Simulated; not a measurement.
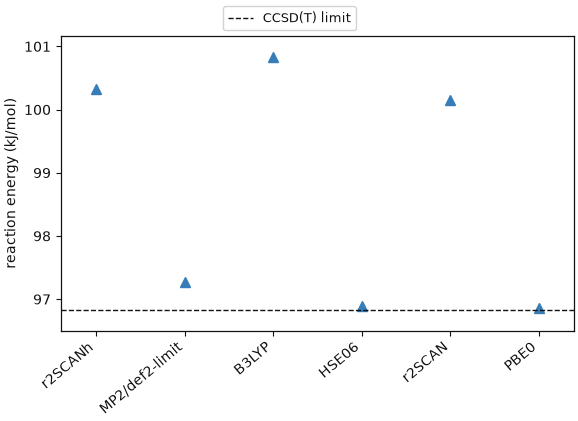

Electronic reaction energy of BSiH₂OClF₂ (OB[Si](F)(F)Cl) + AlHBrF ([F][AlH][Br]) → SiBrClF₂ (F[Si](F)(Cl)Br) + AlBH₃OF (O[BH][AlH][F]) (SMILES in brackets) at several levels (functionals in def2-TZVPP unless a basis is named), isolated molecules at PBE0-D4 triple-zeta geometries, minima by their frequencies, no zero-point or thermal terms. The line is frozen-core CCSD(T) at the basis limit (MP2 extrapolated from triple and quadruple zeta, plus CCSD(T) less MP2 in a smaller set).

**What range do the values span, the line included?**

From 96.8 kJ/mol (CCSD(T) limit) to 100.8 kJ/mol (B3LYP).

**Give the values.**

```csv
level,kJ/mol,less CCSD(T) limit
r2SCANh,100.3,3.5
MP2/def2-limit,97.3,0.4
B3LYP,100.8,4.0
HSE06,96.9,0.1
r2SCAN,100.2,3.3
PBE0,96.9,0.0
CCSD(T) limit,96.8,0.0
```

Note: no scalar relativity up to krypton; outer-core shells are correlated without core-valence functions, which makes the correlated values less sure; one conformer of each flexible molecule.
